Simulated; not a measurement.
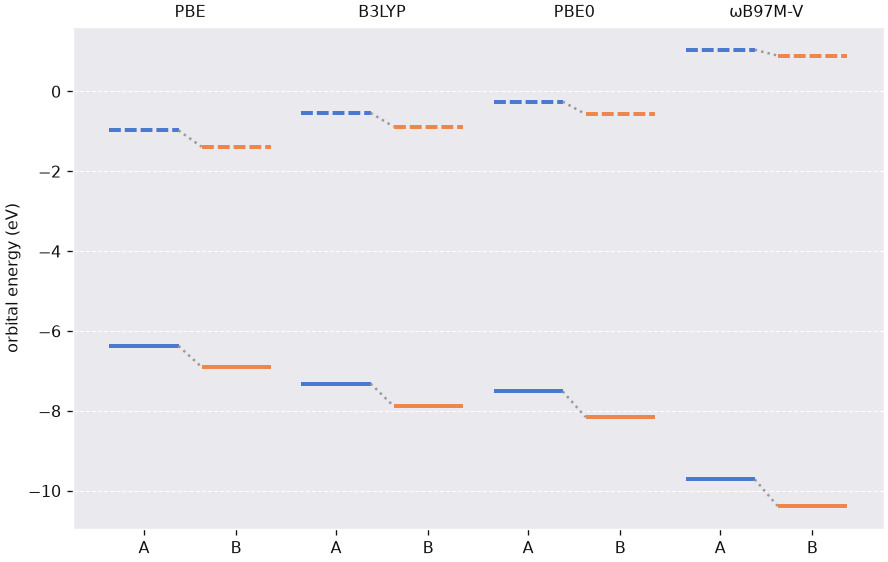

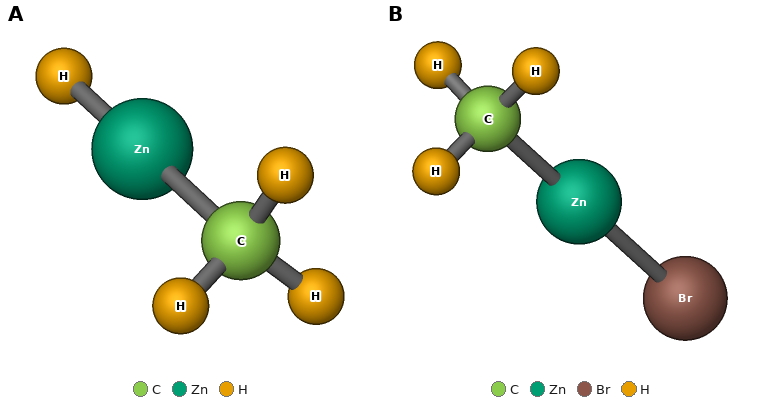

One change: A, CH₄Zn (SMILES [CH3][ZnH]), becomes B, CH₃BrZn (SMILES [CH3][Zn][Br]). H on Zn is replaced by Br. HOMO (solid) and LUMO (dashed) computed in def2-TZVPP at PBE0-D4/def2-TZVP geometries, both minima by their frequencies, gas phase. Empty levels above zero depend strongly on the basis.

> What does the change do to HOMO and LUMO?

PBE: the HOMO falls by 0.53 eV, the LUMO falls by 0.41 eV, and the separation goes from 5.40 to 5.51 eV. B3LYP: the HOMO falls by 0.57 eV, the LUMO falls by 0.34 eV, and the separation goes from 6.78 to 7.00 eV. PBE0: the HOMO falls by 0.65 eV, the LUMO falls by 0.31 eV, and the separation goes from 7.25 to 7.59 eV. ωB97M-V: the HOMO falls by 0.67 eV, the LUMO falls by 0.15 eV, and the separation goes from 10.76 to 11.29 eV.

> Do the functionals agree on the effect?

They agree on the direction for both levels; the HOMO shift lies between −0.67 and −0.53 eV and the LUMO shift between −0.41 and −0.15 eV, while the separations themselves differ by up to 5.8 eV between functionals.
